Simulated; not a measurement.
```yaml
atoms:
  - { symbol: Al, position_ang: [0.3581, -1.0383, -0.5519] }
  - { symbol: C, position_ang: [0.3780, 1.8390, 0.4837] }
  - { symbol: C, position_ang: [-1.5278, -1.0969, -0.1461] }
  - { symbol: O, position_ang: [1.5041, -1.5448, 0.5865] }
  - { symbol: H, position_ang: [0.4180, 1.6646, -0.5948] }
  - { symbol: Cl, position_ang: [1.0489, -0.5900, -2.4953] }
  - { symbol: H, position_ang: [0.8703, 1.0361, 1.0384] }
  - { symbol: H, position_ang: [0.9079, 2.7684, 0.6911] }
  - { symbol: H, position_ang: [-0.6593, 1.9251, 0.8035] }
  - { symbol: H, position_ang: [-1.9626, -2.0403, -0.4900] }
  - { symbol: H, position_ang: [-1.7028, -1.0249, 0.9298] }
  - { symbol: H, position_ang: [-2.0701, -0.2901, -0.6442] }
  - { symbol: H, position_ang: [2.4372, -1.6078, 0.3892] }
```

The product side of a reaction path; geometry: PBE0-D4/def2-TZVP.

The calculation used RKS PBE0-D4/def2-TZVPP.

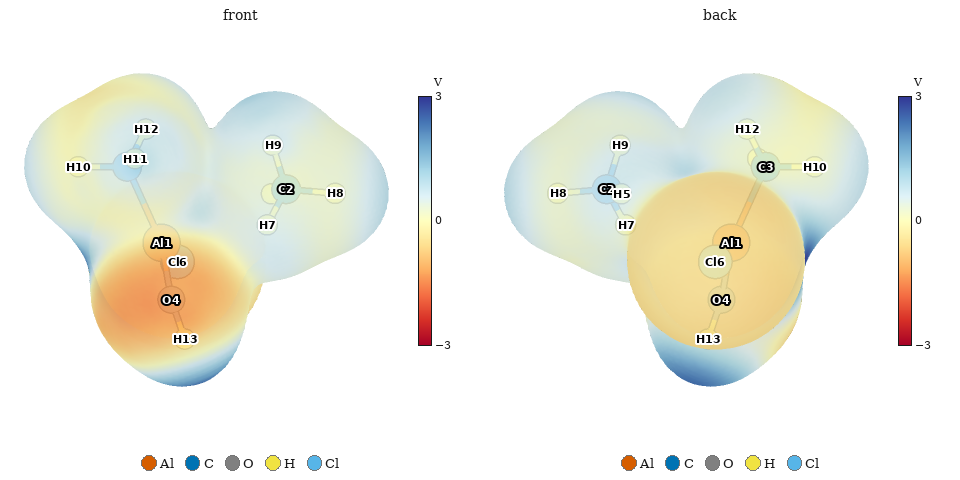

CH4AlClO···CH4. The electrostatic potential painted on the density surface at 0.002 e/bohr³, seen from the front and from behind; red is negative and blue positive.

### Where is the surface potential most negative and most positive?

The most negative region (about −1.4 V, or −32 kcal/mol for a unit charge) lies over O4, the most positive (about +2.8 V, or +65 kcal/mol for a unit charge) over Al1. O4 is a likely acceptor of a hydrogen bond.

Cost: the PBE0-D4/def2-TZVPP run behind this (13 atoms in its input) took 1.9 s on 8 threads of Arm Neoverse V2. The command was `dft run in.yaml --threads 8 --pin off --events-out ev --progress --plain --max-ram 19148MiB`. The host was shared, so the time is rough. The program was a development build.
